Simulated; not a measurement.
# Run report: TaNH3BrF4, nudged elastic band

System: TaNH3BrF4.
Method: RHF/def2-SVP.

It belongs to a series of runs on one base structure; here: band between the two ends. Figures and captions count atoms from 1; the log counts them from 0 in places.

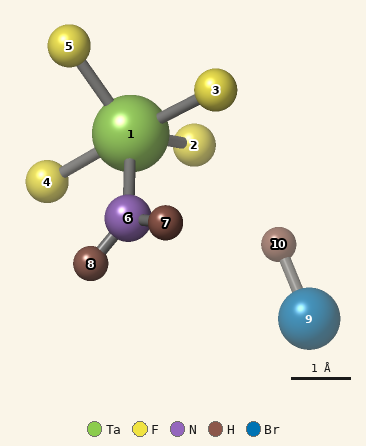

**Figure 1.** The starting structure (ball-and-stick view, seen at a tilt; atoms are numbered from 1 in the order of the input). Sticks mark near contacts.

Input
```yaml
crystal:
  periodic: [false, false, false]
  atoms:
    - { symbol: Ta, position_ang: [-0.244838, 0.144027, -0.064115] }
    - { symbol: F, position_ang: [1.553349, -0.034651, 0.455877] }
    - { symbol: F, position_ang: [-0.732958, 0.43635, 1.731074] }
    - { symbol: F, position_ang: [0.234043, -0.231443, -1.846233] }
    - { symbol: F, position_ang: [-1.048274, 1.747769, -0.582073] }
    - { symbol: "N", position_ang: [-1.360227, -1.442908, -0.068479] }
    - { symbol: H, position_ang: [-1.882094, -1.761059, 0.729858] }
    - { symbol: H, position_ang: [-1.452852, -2.058746, -0.858081] }
    - { symbol: Br, position_ang: [2.764603, -3.241815, 1.475776] }
    - { symbol: H, position_ang: [2.809848, -1.860622, 1.193896] }
basis:
  gaussian: { orbitals: def2-SVP }
hamiltonian:
  xc: hf
neb:
  order_check: false
  images: 7
  f_tol: 0.05
  max_iterations: 60
  final_atoms:
    - { symbol: Ta, position_ang: [0.03139115, -0.68471691, 0.18015853] }
    - { symbol: F, position_ang: [2.18391832, 0.36923925, 0.57663023] }
    - { symbol: F, position_ang: [-0.3735906, -0.30731152, 1.9785811] }
    - { symbol: F, position_ang: [0.61867244, -0.99885298, -1.57986539] }
    - { symbol: F, position_ang: [-0.18731004, 1.12973897, -0.23400031] }
    - { symbol: "N", position_ang: [-1.67636582, -1.51082917, -0.13712906] }
    - { symbol: H, position_ang: [-2.39911735, -1.59797488, 0.55718242] }
    - { symbol: H, position_ang: [-1.95443369, -1.90243382, -1.02121685] }
    - { symbol: Br, position_ang: [1.56066194, -2.60204526, 0.97605878] }
    - { symbol: H, position_ang: [2.83677363, -0.19791167, 0.87110055] }
  initial_path:
    images:
      - { positions_ang: [[-0.244838, 0.144027, -0.064115], [1.553349, -0.034651, 0.455877], [-0.732958, 0.43635, 1.731074], [0.234043, -0.231443, -1.846233], [-1.048274, 1.747769, -0.582073], [-1.360227, -1.442908, -0.068479], [-1.882094, -1.761059, 0.729858], [-1.452852, -2.058746, -0.858081], [2.764603, -3.241815, 1.475776], [2.809848, -1.860622, 1.193896]] }
      - { positions_ang: [[-0.17542776, 0.10755878, -0.051545], [1.74255853, -0.04300245, 0.36015367], [-0.55968544, 0.33406269, 1.7769499], [0.20190066, -0.18130538, -1.87023666], [-1.00661418, 1.73499758, -0.45502448], [-1.29549708, -1.54220148, -0.05858043], [-1.87655992, -1.82095596, 0.72083363], [-1.31444118, -2.18944318, -0.83328989], [2.28237405, -3.02502445, 1.49290414], [2.64199232, -1.67778415, 1.0853351]] }
      - { positions_ang: [[-0.10601753, 0.07109057, -0.03897501], [1.93176805, -0.0513539, 0.26443035], [-0.38641288, 0.23177538, 1.8228258], [0.16975832, -0.13116775, -1.89424032], [-0.96495436, 1.72222617, -0.32797595], [-1.23076716, -1.64149496, -0.04868185], [-1.87102583, -1.88085293, 0.71180927], [-1.17603036, -2.32014036, -0.80849878], [1.80014511, -2.80823391, 1.51003229], [2.47413664, -1.49494631, 0.97677421]] }
      - { positions_ang: [[-0.03660729, 0.03462235, -0.02640501], [2.12097758, -0.05970535, 0.16870702], [-0.21314032, 0.12948808, 1.86870171], [0.13761598, -0.08103013, -1.91824399], [-0.92329454, 1.70945475, -0.20092743], [-1.16603724, -1.74078844, -0.03878328], [-1.86549175, -1.94074989, 0.7027849], [-1.03761954, -2.45083754, -0.78370767], [1.31791616, -2.59144336, 1.52716043], [2.30628096, -1.31210846, 0.86821331]] }
      - { positions_ang: [[0.03280294, -0.00184587, -0.01383502], [2.3101871, -0.0680568, 0.0729837], [-0.03986776, 0.02720077, 1.91457761], [0.10547364, -0.0308925, -1.94224765], [-0.88163472, 1.69668333, -0.0738789], [-1.10130732, -1.84008192, -0.02888471], [-1.85995766, -2.00064685, 0.69376054], [-0.89920872, -2.58153473, -0.75891656], [0.83568722, -2.37465281, 1.54428858], [2.13842528, -1.12927061, 0.75965242]] }
      - { positions_ang: [[0.03244999, -0.17256363, 0.03466337], [2.27861991, 0.04126721, 0.19889533], [-0.12329847, -0.0564273, 1.93057848], [0.23377334, -0.27288262, -1.85165208], [-0.70805355, 1.55494724, -0.11390925], [-1.24507194, -1.75776873, -0.0559458], [-1.99474759, -1.89997886, 0.65961601], [-1.16301496, -2.4117595, -0.82449163], [1.0169309, -2.43150092, 1.40223113], [2.31301237, -0.89643088, 0.78751445]] }
      - { positions_ang: [[0.03209705, -0.34328139, 0.08316176], [2.24705271, 0.15059122, 0.32480696], [-0.20672918, -0.14005538, 1.94657936], [0.36207304, -0.51487274, -1.76105652], [-0.53447238, 1.41321115, -0.1539396], [-1.38883657, -1.67545554, -0.08300688], [-2.12953751, -1.79931087, 0.62547148], [-1.4268212, -2.24198427, -0.89006671], [1.19817458, -2.48834903, 1.26017368], [2.48759946, -0.66359114, 0.81537648]] }
      - { positions_ang: [[0.0317441, -0.51399915, 0.13166014], [2.21548552, 0.25991524, 0.4507186], [-0.29015989, -0.22368345, 1.96258023], [0.49037274, -0.75686286, -1.67046095], [-0.36089121, 1.27147506, -0.19396995], [-1.53260119, -1.59314235, -0.11006797], [-2.26432743, -1.69864288, 0.59132695], [-1.69062744, -2.07220905, -0.95564178], [1.37941826, -2.54519715, 1.11811623], [2.66218654, -0.43075141, 0.84323852]] }
      - { positions_ang: [[0.03139115, -0.68471691, 0.18015853], [2.18391832, 0.36923925, 0.57663023], [-0.3735906, -0.30731152, 1.9785811], [0.61867244, -0.99885298, -1.57986539], [-0.18731004, 1.12973897, -0.23400031], [-1.67636582, -1.51082917, -0.13712906], [-2.39911735, -1.59797488, 0.55718242], [-1.95443369, -1.90243382, -1.02121685], [1.56066194, -2.60204526, 0.97605878], [2.83677363, -0.19791167, 0.87110055]] }
```

Run on 4 threads of Intel Xeon (Granite Rapids), 32 GiB of memory available, shared host.

Run as:
```bash
dft run input.yaml --threads 4 --pin off --max-ram 5120MiB --backend cpu --events-out ev --progress --plain --runs-dir out
```

The program's output
```
Engine: dft, x86_64-unknown-linux-gnu
Functional definition: HF
  exchange = exact_x
  correlation = 0
1553 factors; integrals over basis functions are off by at most 2.7e-4 eV
mean field evaluation 1: about -83867.6552 eV, gradient 6.6e1 eV
mean field evaluation 2: about -83867.8173 eV, gradient 6.6e1 eV
mean field evaluation 4: about -83875.7924 eV, gradient 3.2e0 eV
mean field evaluation 8: about -83875.8655 eV, gradient 3.1e-1 eV
mean field -83875.86586779 eV, -3082.3812175374 hartree, gradient 2.4e-5 eV, S^2 0.000000; 0 other end points of the search recorded, 0 dependent functions left out
the calculation of the forces begins
reference -83875.86586779 eV, -3082.3812175374 hartree; 47, 47 occupied and 102, 102 virtual orbitals, 1553 factors
1555 factors; integrals over basis functions are off by at most 9.6e-4 eV
mean field evaluation 16: about -83867.6797 eV, gradient 6.4e1 eV
mean field -83875.70547563 eV, -3082.3753232341 hartree, gradient 1.8e-5 eV, S^2 0.000000; 0 other end points of the search recorded, 0 dependent functions left out
[... from here on the field's lines of each further geometry are left out, up to the last ...]
NEB iter   1: max|band force component| = 4.723e0 eV/Å  barrier→ = 5.8694 eV  barrier← = 5.7090 eV  Δτ_max = 0.2000 Å  (378 SCF iters)
NEB iter   2: max|band force component| = 2.915e0 eV/Å  barrier→ = 3.2106 eV  barrier← = 3.0502 eV  Δτ_max = 0.2000 Å  (309 SCF iters)
NEB iter   3: max|band force component| = 1.744e0 eV/Å  barrier→ = 2.1536 eV  barrier← = 1.9932 eV  Δτ_max = 0.2000 Å  (282 SCF iters)
NEB iter   4: max|band force component| = 6.377e0 eV/Å  barrier→ = 3.6666 eV  barrier← = 3.5062 eV  Δτ_max = 0.1000 Å  (291 SCF iters)
NEB iter   5: max|band force component| = 1.740e0 eV/Å  barrier→ = 2.0309 eV  barrier← = 1.8705 eV  Δτ_max = 0.1993 Å  (285 SCF iters)
NEB iter   6: max|band force component| = 1.029e0 eV/Å  barrier→ = 1.5016 eV  barrier← = 1.3412 eV  Δτ_max = 0.1984 Å  (280 SCF iters)
NEB iter   7: max|band force component| = 1.060e0 eV/Å  barrier→ = 1.2486 eV  barrier← = 1.0882 eV  Δτ_max = 0.1009 Å  (283 SCF iters)
NEB iter   8: max|band force component| = 9.447e-1 eV/Å  barrier→ = 1.1277 eV  barrier← = 0.9673 eV  Δτ_max = 0.1006 Å  (282 SCF iters)
NEB iter   9: max|band force component| = 8.319e-1 eV/Å  barrier→ = 0.9846 eV  barrier← = 0.8242 eV  Δτ_max = 0.1010 Å  (285 SCF iters)
NEB iter  10: max|band force component| = 6.852e-1 eV/Å  barrier→ = 0.9635 eV  barrier← = 0.8031 eV  Δτ_max = 0.2000 Å  (281 SCF iters)
NEB iter  11: max|band force component| = 7.527e-1 eV/Å  barrier→ = 1.0645 eV  barrier← = 0.9041 eV  Δτ_max = 0.1008 Å  (282 SCF iters)
NEB iter  12: max|band force component| = 8.375e-1 eV/Å  barrier→ = 0.9678 eV  barrier← = 0.8074 eV  CI = image 5  Δτ_max = 0.1957 Å  (278 SCF iters)
NEB iter  13: max|band force component| = 5.892e-1 eV/Å  barrier→ = 1.0156 eV  barrier← = 0.8552 eV  CI = image 5  Δτ_max = 0.1980 Å  (276 SCF iters)
NEB iter  14: max|band force component| = 4.347e-1 eV/Å  barrier→ = 1.0292 eV  barrier← = 0.8688 eV  CI = image 5  Δτ_max = 0.1561 Å  (278 SCF iters)
NEB iter  15: max|band force component| = 1.801e-1 eV/Å  barrier→ = 1.0046 eV  barrier← = 0.8442 eV  CI = image 5  Δτ_max = 0.0429 Å  (284 SCF iters)
NEB iter  16: max|band force component| = 1.389e-1 eV/Å  barrier→ = 0.9970 eV  barrier← = 0.8366 eV  CI = image 5  Δτ_max = 0.0279 Å  (287 SCF iters)
NEB iter  17: max|band force component| = 6.442e-2 eV/Å  barrier→ = 0.9961 eV  barrier← = 0.8357 eV  CI = image 5  Δτ_max = 0.0117 Å  (291 SCF iters)
NEB iter  18: max|band force component| = 5.140e-2 eV/Å  barrier→ = 0.9958 eV  barrier← = 0.8354 eV  CI = image 5  Δτ_max = 0.0044 Å  (291 SCF iters)
the calculation of the forces begins
reference -83875.65006801 eV, -3082.3732870417 hartree; 47, 47 occupied and 102, 102 virtual orbitals, 1555 factors
1554 factors; integrals over basis functions are off by at most 1.3e-3 eV
mean field evaluation 1440: about -83874.8702 eV, gradient 1.3e-5 eV
mean field -83874.87019313 eV, -3082.3446271687 hartree, gradient 1.5e-5 eV, S^2 0.000000; 1 other end points of the search recorded, 0 dependent functions left out
the calculation of the forces begins
reference -83874.87019313 eV, -3082.3446271687 hartree; 47, 47 occupied and 102, 102 virtual orbitals, 1554 factors
NEB iter  19: max|band force component| = 2.115e-2 eV/Å  barrier→ = 0.9957 eV  barrier← = 0.8353 eV  CI = image 5  Δτ_max = 0.0000 Å  (759 SCF iters)
```

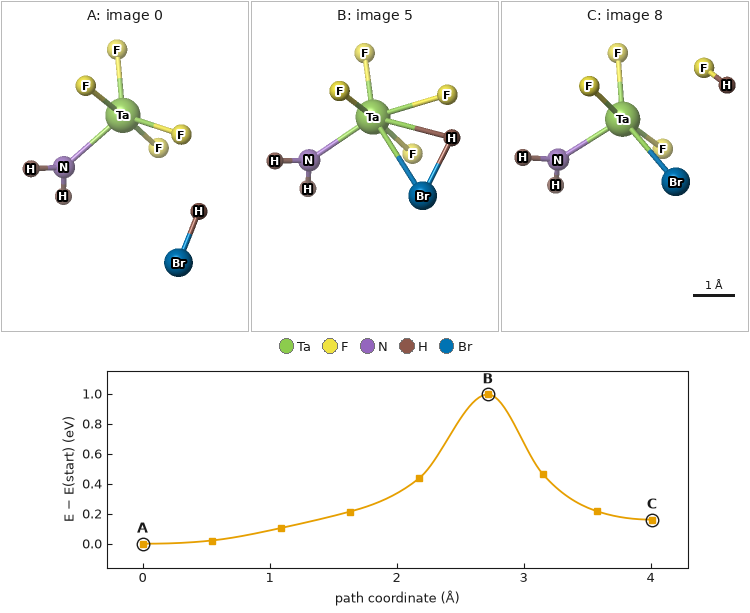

**Figure 2.** Images of the last band (counted from 0; ball-and-stick, seen at a tilt) above the energy along the path; the line is a cubic interpolation that uses the forces. The highest image is number 5, 0.996 eV above the start and 0.835 eV above the end (the climbing image); the end lies 0.160 eV above the start. The path is 4.01 Å long. The band converged in 19 iterations.

```
Total energy: -83874.87019313 eV, -3082.3446271687 hartree
Atom 0 at     0.031401    -0.347786     0.121524 Å, force     0.001076     0.007700     0.005796 eV/Å
Atom 1 at     1.975735     0.283726     0.499327 Å, force    -0.000291    -0.005202    -0.006631 eV/Å
Atom 2 at    -0.306039    -0.159175     1.956208 Å, force    -0.002351    -0.002317     0.000528 eV/Å
Atom 3 at     0.595561    -0.812967    -1.605238 Å, force     0.002170    -0.002865     0.002448 eV/Å
Atom 4 at    -0.593931     1.332252    -0.346277 Å, force    -0.002374     0.002946     0.001223 eV/Å
Atom 5 at    -1.497318    -1.526238    -0.050784 Å, force     0.016420     0.005441    -0.021136 eV/Å
Atom 6 at    -2.116036    -1.772963     0.703092 Å, force    -0.002077    -0.002105     0.008820 eV/Å
Atom 7 at    -1.704234    -2.058441    -0.879428 Å, force    -0.010850    -0.004621     0.005819 eV/Å
Atom 8 at     1.895133    -2.394000     0.967876 Å, force     0.001126    -0.003974    -0.001426 eV/Å
Atom 9 at     2.360328    -0.847506     0.801200 Å, force    -0.002849     0.004999     0.004560 eV/Å
Dipole moment:    -0.491603    -0.426184    -0.047830 e Å
this run last wrote the band of iteration 19 to [file]
```

The last band as extended XYZ (Å, eV, eV/Å)
```
10
Properties=species:S:1:pos:R:3:forces:R:3 image=0 energy=-83875.86587
Ta   -0.2448    0.1440   -0.0641    0.0027   0.0080   0.0006
F     1.5533   -0.0347    0.4559   -0.0105   0.0012  -0.0039
F    -0.7330    0.4364    1.7311    0.0041   0.0017  -0.0163
F     0.2340   -0.2314   -1.8462   -0.0022   0.0003   0.0158
F    -1.0483    1.7478   -0.5821    0.0043  -0.0113   0.0074
N    -1.3602   -1.4429   -0.0685    0.0011  -0.0074  -0.0110
H    -1.8821   -1.7611    0.7299    0.0021  -0.0006  -0.0050
H    -1.4529   -2.0587   -0.8581   -0.0014   0.0082   0.0129
Br    2.7646   -3.2418    1.4758    0.0002   0.0297  -0.0066
H     2.8098   -1.8606    1.1939   -0.0004  -0.0299   0.0061
10
Properties=species:S:1:pos:R:3:forces:R:3 image=1 energy=-83875.84483
Ta   -0.1920    0.1096   -0.0405   -0.0101   0.0111  -0.0047
F     1.6215    0.0970    0.4660   -0.0130  -0.0256   0.0018
F    -0.6698    0.3622    1.7633   -0.0219   0.0371  -0.0106
F     0.3191   -0.3410   -1.7959   -0.0204   0.0362  -0.0158
F    -1.0252    1.6840   -0.5830   -0.0160   0.0142  -0.0073
N    -1.3289   -1.4667   -0.0448    0.0121  -0.0010   0.0036
H    -1.8500   -1.7819    0.7548    0.0165  -0.0027   0.0052
H    -1.4109   -2.0940   -0.8259    0.0165  -0.0032   0.0049
Br    2.3582   -3.0992    1.3000    0.0386  -0.0417   0.0196
H     2.8187   -1.7731    1.1736   -0.0022  -0.0244   0.0034
10
Properties=species:S:1:pos:R:3:forces:R:3 image=2 energy=-83875.76176
Ta   -0.1317    0.0311   -0.0104   -0.0293   0.0311  -0.0131
F     1.6906    0.2337    0.4562   -0.0148  -0.0439   0.0049
F    -0.5562    0.1760    1.8172   -0.0421   0.0659  -0.0184
F     0.4276   -0.5350   -1.7158   -0.0384   0.0638  -0.0311
F    -0.9375    1.6107   -0.5525   -0.0366   0.0271  -0.0158
N    -1.3950   -1.4580   -0.0627    0.0213  -0.0001   0.0048
H    -1.9387   -1.7593    0.7268    0.0324  -0.0082   0.0126
H    -1.4989   -2.0762   -0.8482    0.0321  -0.0091   0.0098
Br    2.1461   -2.8779    1.2056    0.0517  -0.0714   0.0289
H     2.8343   -1.6482    1.1513    0.0238  -0.0552   0.0176
10
Properties=species:S:1:pos:R:3:forces:R:3 image=3 energy=-83875.65229
Ta   -0.0733   -0.0699    0.0293   -0.0434   0.0539  -0.0233
F     1.7339    0.3807    0.4352   -0.0306  -0.0064  -0.0063
F    -0.4335   -0.0183    1.8734   -0.0369   0.0527  -0.0204
F     0.5286   -0.7147   -1.6308   -0.0372   0.0541  -0.0199
F    -0.8571    1.5180   -0.5010   -0.0724   0.0417  -0.0287
N    -1.4493   -1.4681   -0.0716    0.0149   0.0105   0.0003
H    -2.0204   -1.7568    0.7034    0.0360  -0.0081   0.0140
H    -1.5857   -2.0682   -0.8662    0.0333  -0.0107   0.0098
Br    2.0213   -2.6491    1.1149    0.0393  -0.0762   0.0256
H     2.7762   -1.4567    1.0809    0.0969  -0.1115   0.0490
10
Properties=species:S:1:pos:R:3:forces:R:3 image=4 energy=-83875.43094
Ta   -0.0090   -0.2019    0.0806   -0.0550   0.1974  -0.0525
F     1.7863    0.4336    0.4309   -0.2371   0.1750  -0.0962
F    -0.3401   -0.1507    1.9296   -0.0243  -0.0004  -0.0255
F     0.5833   -0.8164   -1.5937   -0.0324   0.0078   0.0139
F    -0.7510    1.4097   -0.4187   -0.1917   0.1192  -0.0717
N    -1.4680   -1.5175   -0.0546    0.0414   0.0436  -0.0052
H    -2.0711   -1.7863    0.7041    0.0507   0.0016   0.0094
H    -1.6521   -2.0803   -0.8676    0.0399  -0.0006   0.0184
Br    1.9860   -2.4431    1.0251    0.1096  -0.1037   0.0472
H     2.5764   -1.1503    0.9319    0.2990  -0.4399   0.1621
10
Properties=species:S:1:pos:R:3:forces:R:3 image=5 energy=-83874.87019
Ta    0.0314   -0.3478    0.1215    0.0011   0.0077   0.0058
F     1.9757    0.2837    0.4993   -0.0003  -0.0052  -0.0066
F    -0.3060   -0.1592    1.9562   -0.0024  -0.0023   0.0005
F     0.5956   -0.8130   -1.6052    0.0022  -0.0029   0.0024
F    -0.5939    1.3323   -0.3463   -0.0024   0.0029   0.0012
N    -1.4973   -1.5262   -0.0508    0.0164   0.0054  -0.0211
H    -2.1160   -1.7730    0.7031   -0.0021  -0.0021   0.0088
H    -1.7042   -2.0584   -0.8794   -0.0109  -0.0046   0.0058
Br    1.8951   -2.3940    0.9679    0.0011  -0.0040  -0.0014
H     2.3603   -0.8475    0.8012   -0.0028   0.0050   0.0046
10
Properties=species:S:1:pos:R:3:forces:R:3 image=6 energy=-83875.39994
Ta    0.0249   -0.4780    0.1429   -0.0396  -0.3160   0.0550
F     2.1128    0.2638    0.5453    0.3047   0.0147   0.0756
F    -0.3023   -0.1463    1.9598    0.0240   0.0279   0.0133
F     0.6205   -0.8083   -1.6050    0.0315   0.0214  -0.0096
F    -0.4737    1.2704   -0.3118    0.2083  -0.1737   0.0889
N    -1.5513   -1.5360   -0.0705   -0.1070  -0.0722  -0.0216
H    -2.1826   -1.7560    0.6801   -0.1179  -0.0293  -0.0133
H    -1.7589   -2.0465   -0.9112   -0.1282  -0.0430  -0.0380
Br    1.6939   -2.4738    0.9449   -0.4220  -0.1356  -0.0837
H     2.4572   -0.5922    0.7929    0.2460   0.7059  -0.0667
10
Properties=species:S:1:pos:R:3:forces:R:3 image=7 energy=-83875.65007
Ta    0.0240   -0.5900    0.1615   -0.0035  -0.0728   0.0128
F     2.1610    0.3288    0.5632    0.0225   0.0695  -0.0061
F    -0.3184   -0.1915    1.9658   -0.0018  -0.0363   0.0075
F     0.6459   -0.8695   -1.5896    0.0007  -0.0363   0.0040
F    -0.3192    1.2017   -0.2730    0.0785  -0.0532   0.0314
N    -1.6220   -1.5369   -0.1063   -0.0445  -0.0181  -0.0042
H    -2.2974   -1.7045    0.6203   -0.0639   0.0107  -0.0231
H    -1.8637   -2.0047   -0.9634   -0.0703   0.0082  -0.0202
Br    1.5697   -2.5414    0.9530   -0.0603  -0.0312  -0.0102
H     2.6606   -0.3949    0.8361    0.1427   0.1595   0.0082
10
Properties=species:S:1:pos:R:3:forces:R:3 image=8 energy=-83875.70548
Ta    0.0314   -0.6847    0.1802    0.0195  -0.0046  -0.0027
F     2.1839    0.3692    0.5766    0.0020   0.0069   0.0011
F    -0.3736   -0.3073    1.9786    0.0000  -0.0032  -0.0029
F     0.6187   -0.9989   -1.5799   -0.0034   0.0031   0.0036
F    -0.1873    1.1297   -0.2340   -0.0022  -0.0082   0.0021
N    -1.6764   -1.5108   -0.1371    0.0017   0.0009  -0.0051
H    -2.3991   -1.5980    0.5572   -0.0015   0.0007   0.0026
H    -1.9544   -1.9024   -1.0212   -0.0030  -0.0005   0.0020
Br    1.5607   -2.6020    0.9761   -0.0101   0.0082   0.0009
H     2.8368   -0.1979    0.8711   -0.0029  -0.0034  -0.0016
```

Key numbers

```tsv
quantity	value
outcome	converged
highest image above the start	0.996 eV
highest image above the end	0.835 eV
wall time	3.1 min (CPU time 11 min)
peak memory	0.51 GiB
```

Remarks

Whether the highest image is a saddle point, and of what order, was not checked.
